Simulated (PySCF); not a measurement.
**C3H6Cl2 (charge +1, doublet): density, localisation and related maps**

Input file:

```
{"job": {"kind": "sp", "xc": "wB97X", "basis": "ma-def2-TZVP", "d3": "d3bj", "grid": 2}, "charge": 1, "multiplicity": 2}
C     -1.272156    -0.316498    -0.177157
C     -0.105652     0.620188    -0.111309
Cl    -0.226795     1.828565     1.124655
C      1.328028    -0.180199     0.242780
Cl     1.619260    -1.345938    -0.983141
H     -1.126671    -1.032207    -1.000670
H     -2.187383     0.266875    -0.368437
H     -1.425100    -0.878478     0.757785
H      0.143618     1.132786    -1.055754
H      2.120104     0.579193     0.246720
H      1.168775    -0.671731     1.212611
```

Command:

```sh
OMP_NUM_THREADS=1 python redox_run.py task.json out
```

Geometry: PBE0-D3(BJ)/ma-def2-SVP.

Level of theory: DFT single point, gas phase, functional wB97X in PySCF 2.14.0, density-fitted response routines.

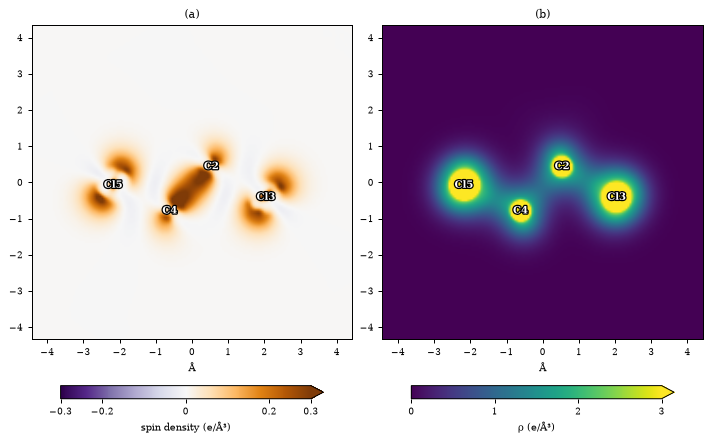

Figure 1. (a) spin density (α minus β); (b) total electron density on the plane of atoms C2, C4 and Cl5.

**What does the map show?**

- The section cuts through C and Cl sites.
- C–Cl (1.72 Å): the density is about 1.5 e/Å³ at the midpoint.
- C–C (1.68 Å): ρ is about 1.1 e/Å³ halfway.
- The unpaired spin (1 electron) lies mostly on Cl3 (about 0.3), Cl5 (about 0.3), C4 (about 0.2) and C2 (about 0.2), in electrons by Hirshfeld's partition.

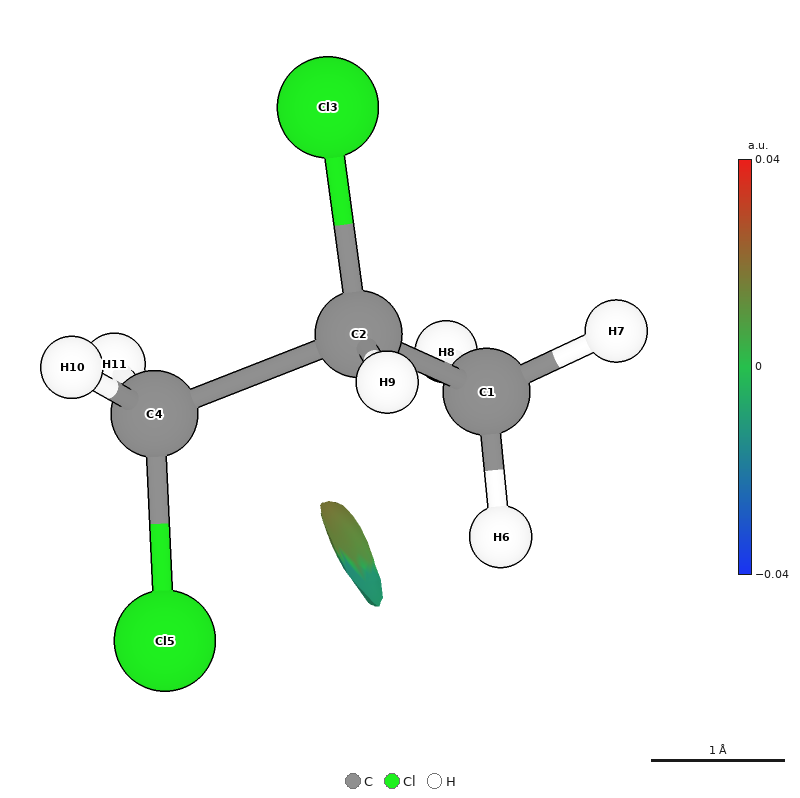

Figure 2. Non-covalent interaction (NCI) plot: the surface where the reduced density gradient is 0.5, for densities under 0.05 a.u., coloured by sign(λ₂)ρ; seen at a tilt.

**Identify the weak interactions.**

Between H6 and C1 on one side and Cl5 on the other: a weak contact, attractive (blue-green) on one side and crowded (olive to red) on the other.

Timing: the PySCF run behind this (11 atoms in its input) needed 33 s on one thread of Arm Neoverse V1, with a peak memory of 0.8 GiB. The host was shared, so the time is rough.
